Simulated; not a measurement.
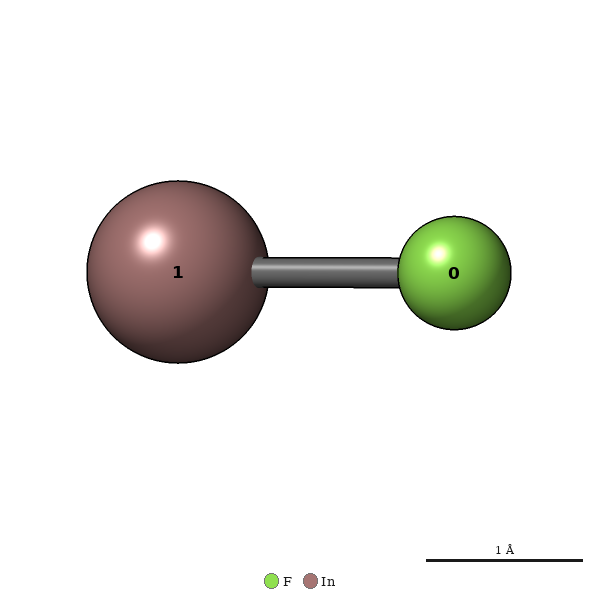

Starting geometry of the run. Atoms are numbered from 0, in the order of the input.

Input:

```yaml
crystal:
  periodic: [false, false, false]
  atoms:
    - {symbol: F, position_ang: [0.000000, 0.000000, 0.015883]}
    - {symbol: In, position_ang: [-0.000000, -0.000000, 2.009607]}
basis:
  gaussian: {orbitals: def2-SVP}
hamiltonian: {xc: {name: r2SCAN}}
md: {timestep: 1 fs, n_steps: 50, ensemble: nvt_langevin, temperature: 300, initial_velocities: maxwell_boltzmann, friction: 0.01, seed: 49}
```

Command:

```sh
dft run in.yaml --threads 2 --pin off --events-out ev --progress --plain --max-ram 32768MiB --backend cpu
```

Output (its end):

```
mean field -7890.62655013 eV, -289.9751772586 hartree, gradient 5.9e-6 eV, S^2 0.000000; 1 other end points of the search recorded, 0 dependent functions left out
the calculation of the forces begins
reference -7890.62656062 eV, -289.9751776442 hartree; 15, 15 occupied and 25, 25 virtual orbitals, 464 factors
md step    50: t =    50.00 fs  T =   100.7 K  F+E_penalty+E_count = -7890.62655013 eV  E_kin = 0.026031 eV  (26 SCF iters)
Total energy: -7890.62656062 eV, -289.9751776442 hartree
Atom 0 at     0.092556     0.052237     0.025769 Å, force    -0.012880    -0.010150     0.205962 eV/Å
Atom 1 at    -0.032538    -0.046341     2.026180 Å, force     0.012880     0.010150    -0.205962 eV/Å
Dipole moment:    -0.035832    -0.028237     0.572996 e Å
```

The run converged.

Time and hardware: the run behind this (2 atoms in its input) took 25 s on 2 threads of AMD EPYC 7R13. The host was shared, and the program was a development build.
